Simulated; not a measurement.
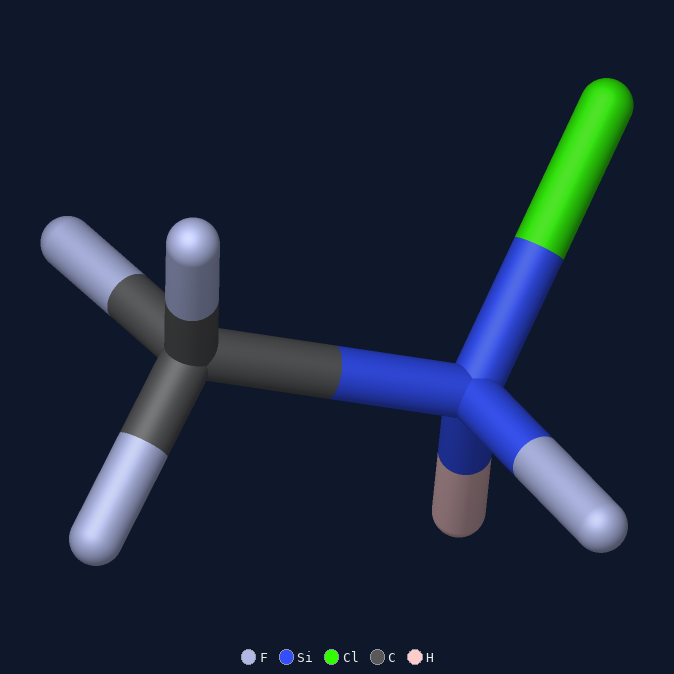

Stick drawing of a structure. Every bond is drawn as one stick, whatever its order.

The computed structure is the end point of a PBE0-D4/def2-TZVP optimisation.

What is the molecular formula?

CHClF₄Si, 8 atoms: 1 carbon, 1 hydrogen, 1 chlorine, 4 fluorine and 1 silicon.

Does it have rings?

It has no ring.

How many atoms are distinct by symmetry?

8: 1 F, 1 Si, 1 Cl, 1 C, 1 F, 1 F, 1 F, 1 H.

How many bonds of each kind are drawn?

3 C–F, 1 F–Si, 1 Cl–Si, 1 C–Si, 1 Si–H.

The parts below concern this one geometry. Atoms keep their numbers from picture to picture.

## Dipole moment

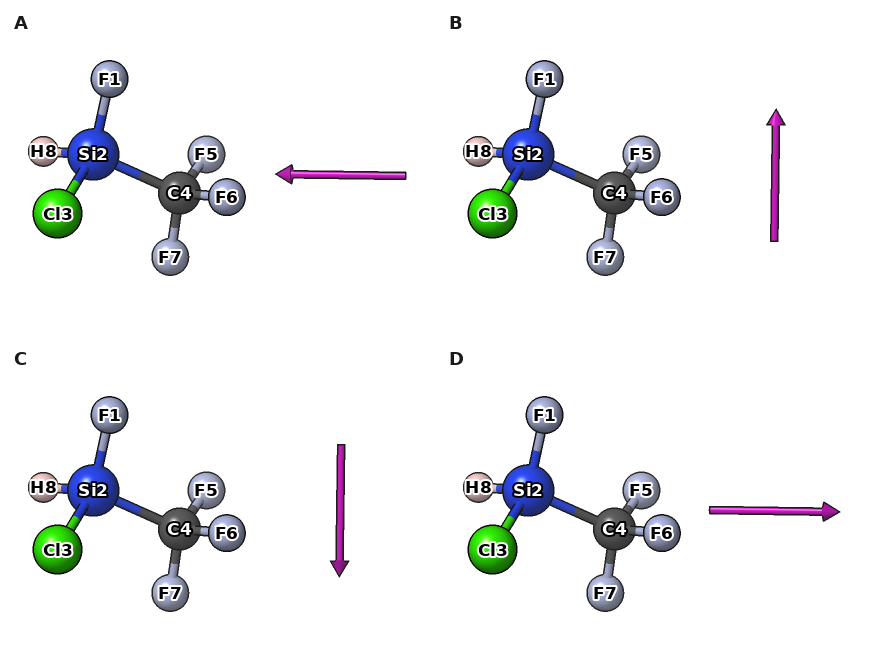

The same molecule four times, each with an arrow. Level of theory: RKS PBE-D4/def2-TZVPP.

Which arrow points along the dipole moment, from the negative to the positive end?

A. The dipole moment is 1.41 D; it points from the side of F6 to the side of H8 (the outermost atoms at the two ends).

## Vibrations

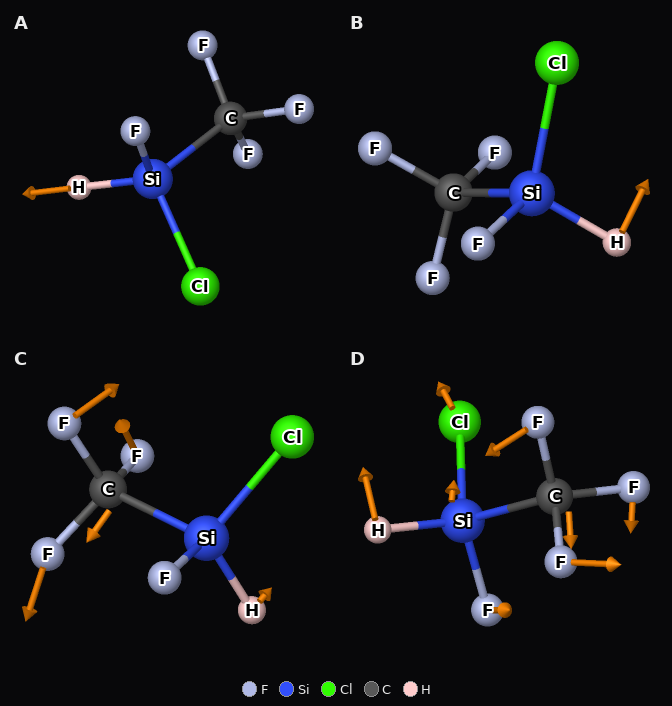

4 normal modes of one molecule or complex, as arrows. Harmonic vibrations computed with RKS PBE0-D4/def2-TZVP at a stationary point of the same level.

Match the panels to the wavenumbers 270 cm⁻¹, 526 cm⁻¹, 812 cm⁻¹, 2300 cm⁻¹.

A: 2300 cm⁻¹, Si–H stretching
B: 812 cm⁻¹, angle bending
C: 526 cm⁻¹
D: 270 cm⁻¹, angle bending

## Electronic properties

Method: RKS BHLYP-D4/def2-TZVPP.

What is the HOMO energy (Kohn–Sham orbital)?

−11.07 eV.

What is the dispersion correction?

−25.3 kJ/mol.

Estimate the HOMO–LUMO gap.

11.69 eV.

## Charges

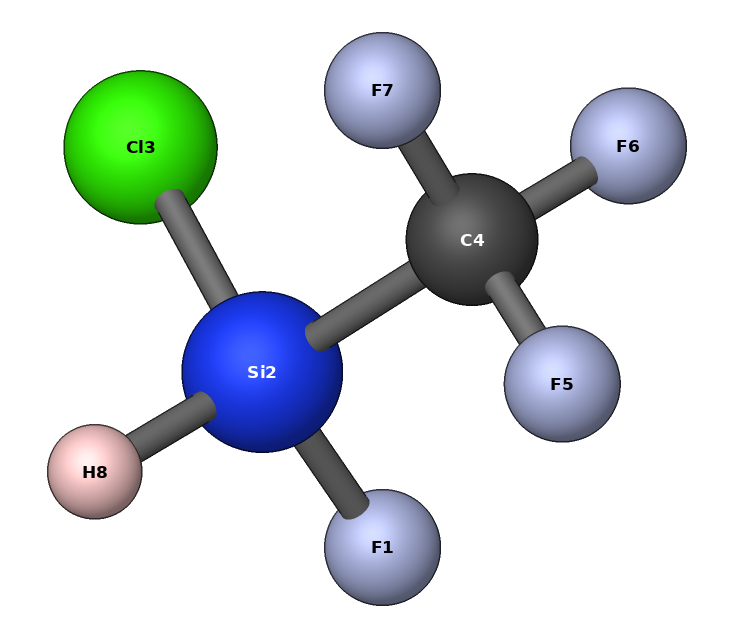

The questions are on Mulliken charges. Level of theory: RKS r2SCAN-D4/def2-TZVPP.

List the Mulliken charges.

```json
{"atom": "F1", "value (e)": "−0.29"}
{"atom": "Si2", "value (e)": "0.66"}
{"atom": "Cl3", "value (e)": "−0.19"}
{"atom": "C4", "value (e)": "0.38"}
{"atom": "F5", "value (e)": "−0.17"}
{"atom": "F6", "value (e)": "−0.16"}
{"atom": "F7", "value (e)": "−0.17"}
{"atom": "H8", "value (e)": "−0.06"}
```

Mulliken values depend strongly on the basis set and can even reverse the polarity of a bond.

Wall-clock times with 8 atoms in the input: PBE-D4/def2-TZVPP single point, 2.8 s; BHLYP-D4/def2-TZVPP single point, 4.1 s; r2SCAN-D4/def2-TZVPP single point, 5.5 s; PBE0-D4/def2-TZVP relaxation, 44 s; PBE0-D4/def2-TZVP vibrational analysis, 2.7 min. They ran on 4 threads (processor not recorded). Each time covers all that its run computed. The program was a development build.
